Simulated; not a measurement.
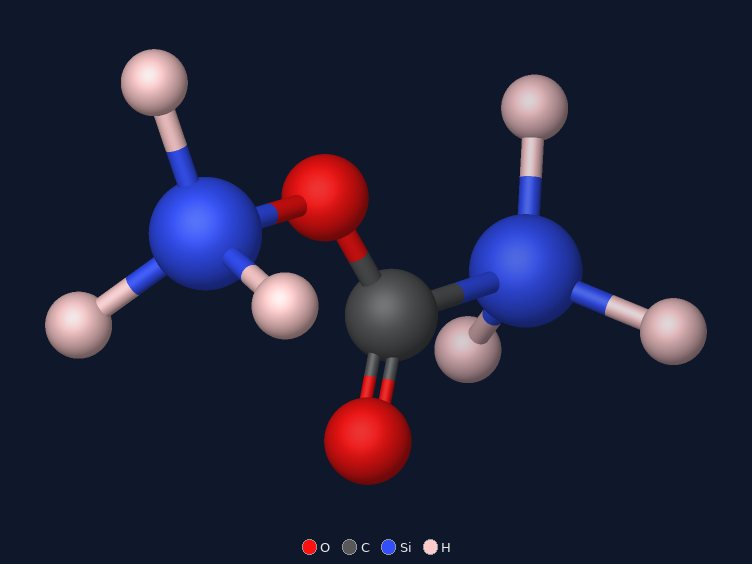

Source: calculation with the program.

Ball-and-stick drawing of a structure. Double and triple bonds are drawn as two and three sticks.

Describe the molecule.

It has 11 atoms: 1 carbon, 6 hydrogen, 2 oxygen and 2 silicon (CH₆O₂Si₂). Its SMILES string is `O=C([SiH3])O[SiH3]`. It has no ring. Among its groups: Si–H bond, Si–O bond. The point group is Cs. Coordination: 1 C trigonal planar; 2 Si tetrahedral; 1 O bent.

The PBE0-D4/def2-TZVP relaxation behind this (11 atoms in its input) needed 30 s of wall time on 4 threads of Arm Neoverse V1. The host was shared with other jobs. The program was a development build.
